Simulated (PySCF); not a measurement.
# C₅H₇N₃: a tour of settings

Which settings matter for C₅H₇N₃ (`CNc1cncnc1`)?

Programs: PySCF 2.14.0, with density-fitted response routines of our own. Each step states its level of theory. These are calculated values for one molecule in the gas phase, unless marked as measured. Atoms count from 0, in the outputs and in this text.

### Step 1. The molecule as given

15 atoms, charge 0, multiplicity 1; geometry from: GFN2-xTB.

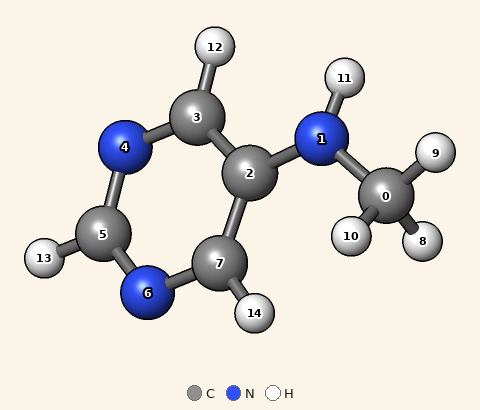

As it starts; carbon grey, nitrogen blue, hydrogen white, atoms numbered.

### Step 2. NMR shieldings: LDA/pcSseg-1

The job: settings as JSON, then the geometry in Å.

```
{"job": {"kind": "nmr", "xc": "LDA", "basis": "pcSseg-1", "pop": false, "scf": {"conv": 1e-08}}, "charge": 0, "multiplicity": 1}
C     -2.330154    -0.120076    -0.262986
N     -1.244354     0.512282     0.443900
C      0.064159     0.204738     0.211456
C      1.082053     0.667596     1.062365
N      2.358328     0.438636     0.839259
C      2.663828    -0.264413    -0.239557
N      1.801644    -0.758414    -1.108382
C      0.519778    -0.532127    -0.892427
H     -2.362787    -1.203489    -0.097576
H     -3.268069     0.314399     0.074630
H     -2.230648     0.065785    -1.333200
H     -1.451655     0.852779     1.370170
H      0.841835     1.239811     1.951632
H      3.712022    -0.454875    -0.421732
H     -0.160393    -0.954643    -1.619463
```

Level: GIAO LDA/pcSseg-1 NMR shielding, non-relativistic, gas phase.

Run with:

```sh
$ OMP_NUM_THREADS=1 python probes_run.py task.json out
```

This one command runs all jobs of the session in turn.

The program printed:

```text
final grid: 126624 points
cycle   1  E = -355.7933430849  dE =  1.207e+00  |g| = 4.839e-01  |ddm| = 3.765e+00
cycle   2  E = -355.7153379681  dE =  7.801e-02  |g| = 7.624e-01  |ddm| = 1.845e+00
cycle   3  E = -355.8463097925  dE = -1.310e-01  |g| = 2.041e-01  |ddm| = 1.137e+00
cycle   4  E = -355.8549645613  dE = -8.655e-03  |g| = 6.366e-02  |ddm| = 2.110e-01
cycle   5  E = -355.8558244822  dE = -8.599e-04  |g| = 2.826e-02  |ddm| = 1.006e-01
cycle   6  E = -355.8560334990  dE = -2.090e-04  |g| = 7.221e-03  |ddm| = 3.420e-02
cycle   7  E = -355.8560433826  dE = -9.884e-06  |g| = 2.655e-03  |ddm| = 6.537e-03
cycle   8  E = -355.8560449990  dE = -1.616e-06  |g| = 7.194e-04  |ddm| = 2.752e-03
cycle   9  E = -355.8560451032  dE = -1.043e-07  |g| = 3.619e-04  |ddm| = 1.014e-03
cycle  10  E = -355.8560451350  dE = -3.180e-08  |g| = 8.553e-05  |ddm| = 4.030e-04
cycle  11  E = -355.8560451367  dE = -1.611e-09  |g| = 2.578e-05  |ddm| = 9.696e-05
converged SCF energy = -355.8560451367

GIAO shielding tensors (ppm)
atom      isotropic    diamagn.    paramagn.     s11        s22        s33       span
  0 C      152.958     246.700     -93.742    125.489    150.656    182.728     57.239
  1 N      190.393     326.574    -136.182    157.009    174.529    239.641     82.632
  2 C       34.969     262.418    -227.449    -52.920      4.625    153.202    206.122
  3 C       33.902     251.320    -217.418    -54.687     29.366    127.026    181.713
  4 N      -73.310     333.704    -407.014   -341.837   -168.624    290.532    632.368
  5 C       25.994     254.548    -228.554    -59.820     22.045    115.757    175.577
  6 N      -73.317     332.673    -405.990   -352.096   -171.757    303.902    655.998
  7 C       41.791     251.884    -210.092    -44.227     24.791    144.809    189.036
  8 H       28.470      29.192      -0.722     24.030     26.147     35.233     11.203
  9 H       28.191      27.649       0.541     23.687     26.847     34.038     10.350
 10 H       28.179      29.457      -1.278     24.446     25.736     34.356      9.910
 11 H       28.117      34.880      -6.763     19.193     28.774     36.384     17.192
 12 H       23.101      30.849      -7.748     18.717     22.138     28.449      9.732
 13 H       22.336      27.958      -5.622     17.674     24.051     25.281      7.607
 14 H       23.140      31.897      -8.757     18.298     22.008     29.113     10.815
```

Wall time 15 s (1 thread of AMD EPYC 9R14, shared host); peak memory 0.63 GiB.

The references, computed at this level on geometries of the same kind, shield at (ppm): ¹H TMS 31.27, ¹³C TMS 183.3, ¹⁵N NH3 273.9. Their shielding less the atom's gives the shift. The references are single molecules in the gas phase, so shifts against H2O, NH3, PH3, H3PO4 or CFCl3 are not on the usual liquid scales and can be off by tens of ppm. Atoms listed in one row are averaged.

```
      atoms                                              environment  σ (ppm)  δ (ppm)
         C5                 aromatic CH between two ring heteroatoms     26.0    157.3
         C2                         aromatic carbon bearing nitrogen     35.0    148.3
     C3, C7                      aromatic CH next to a ring nitrogen     37.8    145.5
         C0                                methyl carbon bonded to N    153.0     30.4
        H13  hydrogen on an aromatic CH between two ring heteroatoms    22.34     8.94
   H12, H14       hydrogen on an aromatic CH next to a ring nitrogen    23.12     8.15
        H11                     hydrogen on an aniline-type nitrogen    28.12     3.16
H8, H9, H10                  hydrogen on a methyl carbon bonded to N    28.28     2.99
     N4, N6                              pyridine-type ring nitrogen    -73.3    347.2
         N1                                    aniline-type nitrogen    190.4     83.5
```

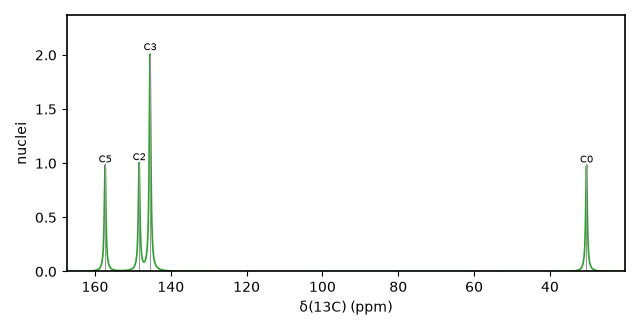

¹³C lines at the computed shifts, without couplings. Lines are broadened to a width of 0.51 ppm (Lorentzian).

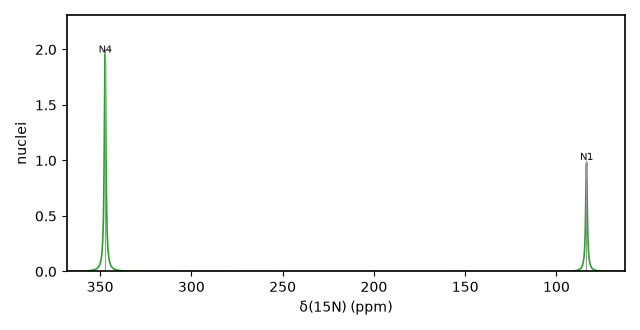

¹⁵N lines at the computed shifts, without couplings. Lines are broadened to a width of 1 ppm (Lorentzian).

Ring of atoms C2, C3, N4, C5, N6, C7: NICS(0) -5.5, NICS(1) -9.6, NICS(1)zz -23.6 ppm (means of both faces).

### Step 3. Indirect couplings: OLYP/6-31++G**

Settings changed since step 2:

```diff
@@ -1,4 +1,4 @@
-{"job": {"kind": "nmr", "xc": "LDA", "basis": "pcSseg-1", "pop": false, "scf": {"conv": 1e-08}}, "charge": 0, "multiplicity": 1}
+{"job": {"kind": "j", "xc": "OLYP", "basis": "6-31++G**", "scf": {"max_cycle": 98}}, "charge": 0, "multiplicity": 1}
 C     -2.330154    -0.120076    -0.262986
-N     -1.244354     0.512282     0.443900
+N     -0.918614     0.701989     0.655966
 C      0.064159     0.204738     0.211456
```

With the program's defaults for keys left out, this is: OLYP/6-31++G** indirect spin-spin coupling, non-relativistic, gas phase.

The program printed:

```text
final grid: 126624 points
cycle   1  E = -358.6776188801  dE =  1.416e+00  |g| = 4.611e-01  |ddm| = 6.862e+00
cycle   2  E = -358.5640690463  dE =  1.135e-01  |g| = 7.906e-01  |ddm| = 1.350e+01
cycle   3  E = -358.7282108519  dE = -1.641e-01  |g| = 2.188e-01  |ddm| = 1.007e+01
cycle   4  E = -358.7396009192  dE = -1.139e-02  |g| = 6.438e-02  |ddm| = 7.703e-01
cycle   5  E = -358.7403297777  dE = -7.289e-04  |g| = 4.137e-02  |ddm| = 2.732e-01
cycle   6  E = -358.7407759769  dE = -4.462e-04  |g| = 1.246e-02  |ddm| = 1.103e-01
cycle   7  E = -358.7408040476  dE = -2.807e-05  |g| = 6.174e-03  |ddm| = 5.081e-02
cycle   8  E = -358.7408132670  dE = -9.219e-06  |g| = 1.630e-03  |ddm| = 1.529e-02
cycle   9  E = -358.7408139645  dE = -6.975e-07  |g| = 5.326e-04  |ddm| = 4.523e-03
cycle  10  E = -358.7408140343  dE = -6.980e-08  |g| = 1.268e-04  |ddm| = 1.398e-03
cycle  11  E = -358.7408140377  dE = -3.420e-09  |g| = 4.178e-05  |ddm| = 4.551e-04
cycle  12  E = -358.7408140380  dE = -2.836e-10  |g| = 2.233e-05  |ddm| = 1.953e-04
converged SCF energy = -358.7408140380

Indirect spin-spin couplings (Hz)
  i      j    bonds     total        FC       PSO       DSO        SD
  0 C    1 N    1     -2.386     0.655    -1.168    -0.071    -1.802
  0 C    2 C    2     -3.794    -3.689    -0.155     0.049         -
  0 C    3 C    3     17.654    17.599     0.112    -0.058         -
  0 C    4 N    4      0.501     0.815    -0.153     0.025    -0.185
  0 C    5 C    5     -0.717    -0.695     0.030    -0.052         -
  0 C    7 C    3      7.312     7.465    -0.206     0.052         -
  0 C    8 H    1    157.909   157.245     0.215     0.449         -
  0 C    9 H    1    148.350   147.638     0.300     0.412         -
  0 C   10 H    1    158.437   157.826     0.156     0.455         -
  0 C   11 H    2     -8.731    -8.956     0.099     0.125         -
  0 C   12 H    4     -2.040    -1.991     0.192    -0.241         -
  0 C   13 H    6      0.341     0.414     0.175    -0.248         -
  0 C   14 H    4      3.231     3.101    -0.168     0.297         -
  1 N    2 C    1    -30.444   -33.453     3.046    -0.129     0.091
  1 N    3 C    2     -3.062    -1.941    -0.830    -0.023    -0.268
  1 N    4 N    3     -0.130    -0.044    -0.000    -0.016    -0.069
  1 N    5 C    4     -0.861    -0.851     0.268     0.037    -0.315
  1 N    6 N    3     -0.549    -0.477    -0.001    -0.017    -0.054
  1 N    7 C    2     -0.466    -0.174     0.145     0.025    -0.462
  1 N    8 H    2      0.322     0.514    -0.332     0.022     0.119
  1 N    9 H    2     -1.141    -1.017    -0.255    -0.003     0.135
  1 N   10 H    2     -0.772    -0.545    -0.308    -0.000     0.082
  1 N   11 H    1   -119.076  -118.762     1.031    -0.503    -0.842
  1 N   12 H    3     -2.128    -1.942    -0.135    -0.094     0.043
  1 N   13 H    5     -0.173    -0.247    -0.086     0.173    -0.012
  1 N   14 H    3      0.242     0.086     0.004     0.076     0.076
  2 C    3 C    1     51.826    56.264    -4.806     0.368         -
  2 C    4 N    2      0.641     0.705    -0.101    -0.004     0.040
  2 C    5 C    3     12.184    11.734     0.411     0.040         -
  2 C    6 N    2      1.655     1.884    -0.294    -0.008     0.073
  2 C    7 C    1     91.654    95.298    -4.030     0.386         -
  2 C    8 H    3      0.845     0.844    -0.098     0.099         -
  2 C    9 H    3      1.201     1.427     0.141    -0.367         -
  2 C   10 H    3      0.340     0.416    -0.195     0.119         -
  2 C   11 H    2     11.744    13.013     0.226    -1.495         -
  2 C   12 H    2      5.771     6.763    -0.786    -0.206         -
  2 C   13 H    4     -1.610    -1.463     0.252    -0.400         -
  2 C   14 H    2      9.048     9.746    -0.639    -0.059         -
  3 C    4 N    1     -6.695   -11.505     5.212    -0.106    -0.296
  3 C    5 C    2     -4.989    -4.824    -0.143    -0.022         -
  3 C    6 N    3     -3.335    -2.312    -0.175     0.005    -0.854
  3 C    7 C    2      1.178     0.891     0.254     0.032         -
  3 C    8 H    4     -1.558    -1.484     0.122    -0.196         -
  3 C    9 H    4     -0.507    -0.464     0.222    -0.265         -
  3 C   10 H    4     -1.729    -1.668     0.189    -0.250         -
  3 C   11 H    3      5.773     5.874     0.150    -0.250         -
  3 C   12 H    1    190.160   189.354    -0.381     1.187         -
  3 C   13 H    3      7.766     8.194     0.184    -0.612         -
  3 C   14 H    3      1.717     1.819     0.383    -0.486         -
  4 N    5 C    1     -4.815    -8.440     4.051    -0.109    -0.318
  4 N    6 N    2     -0.292    -0.761     0.416    -0.010     0.063
  4 N    7 C    3     -2.410    -1.843    -0.053     0.006    -0.520
  4 N   12 H    2     -7.692    -8.801     1.045     0.106    -0.042
  4 N   13 H    2    -12.755   -13.575     0.743     0.124    -0.048
  4 N   14 H    4      0.320     0.256    -0.199     0.204     0.060
  5 C    6 N    1     -5.403    -9.429     4.598    -0.108    -0.464
  5 C    7 C    2     -4.867    -4.586    -0.254    -0.027         -
  5 C   10 H    6      0.157     0.246     0.095    -0.184         -
  5 C   11 H    5      0.421     0.651     0.218    -0.448         -
  5 C   12 H    3      8.321     8.681     0.230    -0.590         -
  5 C   13 H    1    207.829   206.840    -0.134     1.123         -
  5 C   14 H    3      7.754     8.146     0.197    -0.589         -
  6 N    7 C    1     -8.570   -12.587     4.281    -0.105    -0.159
  6 N   11 H    4      0.372     0.290    -0.144     0.215     0.011
  6 N   12 H    4      0.423     0.402    -0.240     0.206     0.055
  6 N   13 H    2    -12.863   -13.743     0.811     0.127    -0.060
  6 N   14 H    2     -7.414    -8.353     0.893     0.101    -0.054
  7 C    9 H    4      2.738     2.899     0.081    -0.241         -
  7 C   11 H    3      4.218     4.533     0.380    -0.694         -
  7 C   12 H    3      0.415     0.546     0.371    -0.502         -
  7 C   13 H    3      8.513     8.920     0.209    -0.617         -
  7 C   14 H    1    184.513   183.331     0.042     1.141         -
  8 H    9 H    2    -12.383   -11.684     2.086    -2.785         -
  8 H   10 H    2    -12.426   -11.817     2.000    -2.609         -
  8 H   11 H    3      0.395     0.660     0.650    -0.915         -
  8 H   13 H    7     -0.389    -0.111     0.578    -0.855         -
  8 H   14 H    5      0.239    -0.209    -0.840     1.288         -
  9 H   10 H    2    -14.831   -14.142     2.055    -2.744         -
  9 H   11 H    3      1.952     1.424    -0.574     1.103         -
  9 H   13 H    7     -0.416    -0.093     0.684    -1.007         -
  9 H   14 H    5     -1.075    -0.758     0.623    -0.940         -
 10 H   11 H    3     -0.318     0.309     1.668    -2.295         -
 10 H   13 H    7     -0.349    -0.066     0.595    -0.878         -
 10 H   14 H    5      0.196    -0.566    -1.629     2.392         -
 11 H   13 H    6     -0.852    -0.289     1.109    -1.672         -
 11 H   14 H    4     -0.888    -0.161     1.473    -2.200         -
 12 H   13 H    4     -1.054    -0.343     1.353    -2.064         -
 12 H   14 H    4      3.622     4.293     1.417    -2.088         -
 13 H   14 H    4     -0.974    -0.277     1.353    -2.050         -
```

Run time: 27 s. Hardware: 1 thread of AMD EPYC 9R14, shared host; peak memory 0.61 GiB.

A normal end doesn't make this result sound: one atom of the first bond was moved so that the bond is 1.3 times as long. Its HOMO lies at -4.99 eV, against -5.52 eV in step 2 (LDA/pcSseg-1), a different level, so the two don't compare directly.

### Step 4. Shielding tensors: BP86/6-31G-J

Settings changed since step 3:

```diff
@@ -1,4 +1,4 @@
-{"job": {"kind": "j", "xc": "OLYP", "basis": "6-31++G**", "scf": {"max_cycle": 98}}, "charge": 0, "multiplicity": 1}
+{"job": {"kind": "nmr", "xc": "BP86", "basis": "6-31G-J", "pop": true, "scf": {"level_shift": 0.1}}, "charge": 0, "multiplicity": 1}
 C     -2.330154    -0.120076    -0.262986
-N     -0.918614     0.701989     0.655966
+N     -1.244354     0.512282     0.443900
 C      0.064159     0.204738     0.211456
```

With the program's defaults for keys left out, this is: GIAO BP86/6-31G-J NMR shielding, non-relativistic, gas phase.

The program printed:

```text
final grid: 126624 points
cycle   1  E = -358.8915992120  dE =  1.303e+00  |g| = 4.460e-01  |ddm| = 4.237e+00
cycle   2  E = -358.8481403796  dE =  4.346e-02  |g| = 6.691e-01  |ddm| = 1.609e+00
cycle   3  E = -358.9421311451  dE = -9.399e-02  |g| = 9.640e-02  |ddm| = 5.825e-01
cycle   4  E = -358.9446623221  dE = -2.531e-03  |g| = 3.063e-02  |ddm| = 1.589e-01
cycle   5  E = -358.9448975005  dE = -2.352e-04  |g| = 1.167e-02  |ddm| = 6.108e-02
cycle   6  E = -358.9449270587  dE = -2.956e-05  |g| = 5.895e-03  |ddm| = 1.698e-02
cycle   7  E = -358.9449346880  dE = -7.629e-06  |g| = 1.718e-03  |ddm| = 6.696e-03
cycle   8  E = -358.9449351678  dE = -4.799e-07  |g| = 4.645e-04  |ddm| = 1.981e-03
cycle   9  E = -358.9449352758  dE = -1.079e-07  |g| = 8.042e-05  |ddm| = 6.123e-04
cycle  10  E = -358.9449352774  dE = -1.615e-09  |g| = 4.538e-05  |ddm| = 1.454e-04
cycle  11  E = -358.9449352779  dE = -4.741e-10  |g| = 1.469e-05  |ddm| = 5.513e-05
level shift removed, Fock matrix diagonalised once more
converged SCF energy = -358.9449352779

GIAO shielding tensors (ppm)
atom      isotropic    diamagn.    paramagn.     s11        s22        s33       span
  0 C      157.897     244.726     -86.829    133.418    155.411    184.861     51.443
  1 N      193.191     325.785    -132.595    164.080    182.746    232.745     68.665
  2 C       50.672     255.327    -204.655    -31.173     18.282    164.907    196.080
  3 C       49.301     258.781    -209.480    -32.690     41.420    139.173    171.863
  4 N      -58.308     334.477    -392.785   -339.498   -136.031    300.605    640.103
  5 C       41.325     260.836    -219.511    -40.998     35.787    129.187    170.185
  6 N      -58.349     332.088    -390.437   -348.388   -139.049    312.390    660.778
  7 C       55.247     257.510    -202.263    -25.143     36.675    154.208    179.350
  8 H       30.006      29.220       0.786     25.752     27.914     36.352     10.600
  9 H       30.004      29.525       0.479     25.656     28.506     35.850     10.194
 10 H       29.632      29.477       0.155     25.635     27.730     35.529      9.894
 11 H       30.040      33.957      -3.917     21.305     30.027     38.787     17.482
 12 H       24.873      31.079      -6.206     21.173     24.026     29.419      8.246
 13 H       23.891      28.630      -4.739     20.243     25.510     25.920      5.676
 14 H       24.721      31.950      -7.229     20.242     24.075     29.846      9.603
```

It took 19 s on 1 thread of AMD EPYC 9R14, shared host; peak memory 0.65 GiB.

In short: σ C5 41.3, C2 50.7, C3 52.3, C0 157.9, H13 23.89, H12 24.80 ppm (means over like atoms).

### Step 5. Shielding tensors: PBE0/pcSseg-0

Settings changed since step 4:

```diff
@@ -1,2 +1,2 @@
-{"job": {"kind": "nmr", "xc": "BP86", "basis": "6-31G-J", "pop": true, "scf": {"level_shift": 0.1}}, "charge": 0, "multiplicity": 1}
+{"job": {"kind": "nmr", "xc": "PBE0", "basis": "pcSseg-0", "pop": true, "scf": {"damp": 0.2, "conv": 1e-11}}, "charge": 0, "multiplicity": 1}
 C     -2.330154    -0.120076    -0.262986
```

With the program's defaults for keys left out, this is: GIAO PBE0/pcSseg-0 NMR shielding, non-relativistic, gas phase.

The program printed:

```text
damping 0.20 in the first 6 cycles
final grid: 126624 points
cycle   1  E = -357.6982408528  dE =  1.499e+00  |g| = 3.105e-01  |ddm| = 4.298e+00
cycle   2  E = -357.7052756053  dE = -7.035e-03  |g| = 3.185e-01  |ddm| = 8.980e-01
cycle   3  E = -357.6991972442  dE =  6.078e-03  |g| = 3.556e-01  |ddm| = 6.803e-01
cycle   4  E = -357.6876336913  dE =  1.156e-02  |g| = 4.145e-01  |ddm| = 8.262e-01
cycle   5  E = -357.6708261302  dE =  1.681e-02  |g| = 4.906e-01  |ddm| = 9.978e-01
cycle   6  E = -357.5393506025  dE =  1.315e-01  |g| = 8.770e-01  |ddm| = 1.637e+00
cycle   7  E = -357.0761802358  dE =  4.632e-01  |g| = 1.606e+00  |ddm| = 2.802e+00
cycle   8  E = -357.7225930758  dE = -6.464e-01  |g| = 1.436e-01  |ddm| = 1.848e+00
cycle   9  E = -357.7252258896  dE = -2.633e-03  |g| = 9.503e-02  |ddm| = 2.469e-01
cycle  10  E = -357.7274598255  dE = -2.234e-03  |g| = 9.486e-03  |ddm| = 1.074e-01
cycle  11  E = -357.7274793927  dE = -1.957e-05  |g| = 3.071e-03  |ddm| = 1.315e-02
cycle  12  E = -357.7274813480  dE = -1.955e-06  |g| = 1.256e-03  |ddm| = 4.601e-03
cycle  13  E = -357.7274817324  dE = -3.844e-07  |g| = 3.856e-04  |ddm| = 1.723e-03
cycle  14  E = -357.7274817672  dE = -3.480e-08  |g| = 8.801e-05  |ddm| = 4.526e-04
cycle  15  E = -357.7274817690  dE = -1.803e-09  |g| = 2.922e-05  |ddm| = 1.313e-04
cycle  16  E = -357.7274817692  dE = -1.860e-10  |g| = 8.031e-06  |ddm| = 2.982e-05
cycle  17  E = -357.7274817692  dE = -1.830e-11  |g| = 1.595e-06  |ddm| = 9.840e-06
cycle  18  E = -357.7274817692  dE =  0.000e+00  |g| = 7.809e-07  |ddm| = 2.399e-06
converged SCF energy = -357.7274817692

GIAO shielding tensors (ppm)
atom      isotropic    diamagn.    paramagn.     s11        s22        s33       span
  0 C      163.207     241.972     -78.765    138.409    160.108    191.103     52.694
  1 N      208.213     330.494    -122.281    173.084    196.605    254.950     81.867
  2 C       46.833     262.479    -215.645    -44.649     13.074    172.075    216.724
  3 C       43.189     249.432    -206.243    -53.024     33.803    148.789    201.813
  4 N      -84.596     347.241    -431.837   -409.311   -162.461    317.985    727.296
  5 C       34.608     248.420    -213.812    -62.302     26.918    139.208    201.511
  6 N      -84.256     343.888    -428.144   -416.831   -164.319    328.383    745.214
  7 C       49.698     248.956    -199.258    -43.805     29.397    163.502    207.307
  8 H       30.326      28.066       2.261     25.791     28.165     37.024     11.233
  9 H       29.890      28.452       1.438     25.103     28.100     36.466     11.363
 10 H       29.809      28.212       1.598     25.409     27.860     36.159     10.750
 11 H       31.047      34.886      -3.839     21.888     30.660     40.593     18.705
 12 H       24.793      30.012      -5.219     21.039     24.262     29.078      8.039
 13 H       23.629      28.739      -5.109     19.879     25.420     25.589      5.710
 14 H       24.758      30.244      -5.486     20.402     24.185     29.687      9.285
```

Wall time 7.2 s (1 thread of AMD EPYC 9R14, shared host).

In short: δ C5 161.2, C3 149.4, C2 149.0, C0 32.6, H13 9.66, H12 8.52 ppm (means over like atoms).

(Continued in part 2 of 2.)
